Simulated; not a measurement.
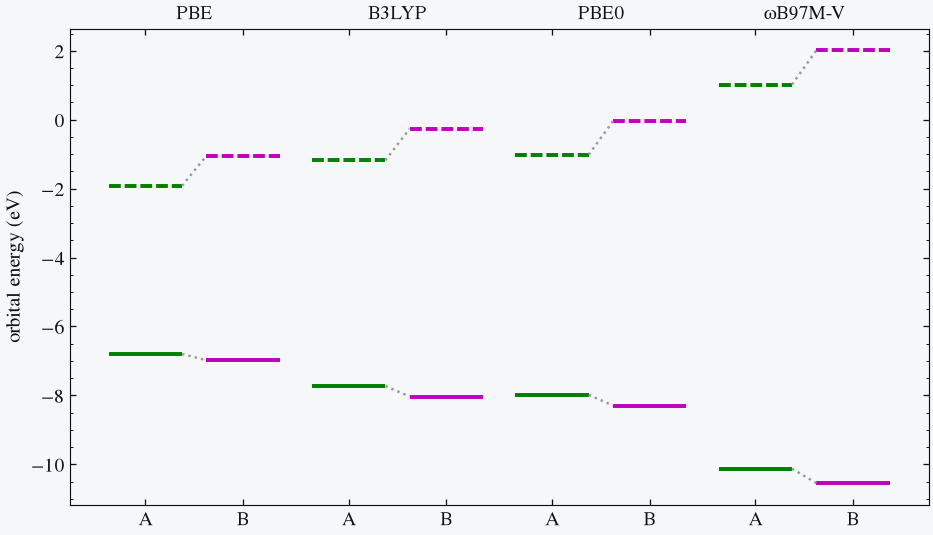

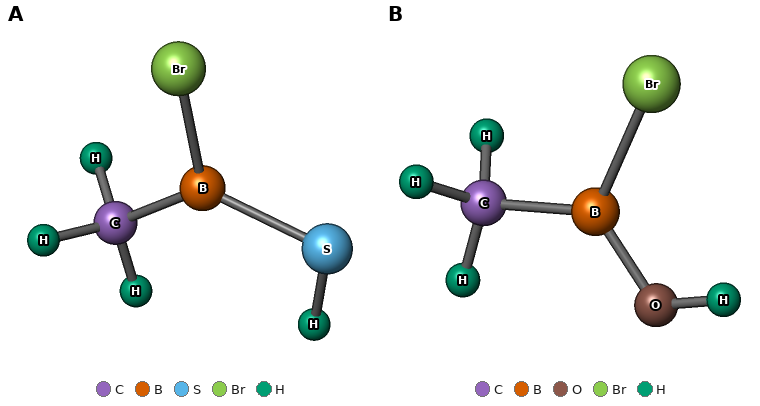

One change: A, CH₄BBrS (SMILES CB(S)Br), becomes B, CH₄BBrO (SMILES CB(O)Br). SH on B is replaced by OH. HOMO (solid) and LUMO (dashed) computed in def2-TZVPP at PBE0-D4/def2-TZVP geometries, both minima by their frequencies, gas phase. Empty levels above zero depend strongly on the basis.

What does the change do to HOMO and LUMO?

PBE: the HOMO falls by 0.18 eV, the LUMO rises by 0.88 eV, and the separation goes from 4.88 to 5.94 eV. B3LYP: the HOMO falls by 0.30 eV, the LUMO rises by 0.92 eV, and the separation goes from 6.55 to 7.78 eV. PBE0: the HOMO falls by 0.31 eV, the LUMO rises by 0.97 eV, and the separation goes from 6.97 to 8.26 eV. ωB97M-V: the HOMO falls by 0.42 eV, the LUMO rises by 1.00 eV, and the separation goes from 11.15 to 12.56 eV.

Do the functionals agree on the effect?

They agree on the direction for both levels; the HOMO shift lies between −0.42 and −0.18 eV and the LUMO shift between 0.88 and 1.00 eV, while the separations themselves differ by up to 6.6 eV between functionals.
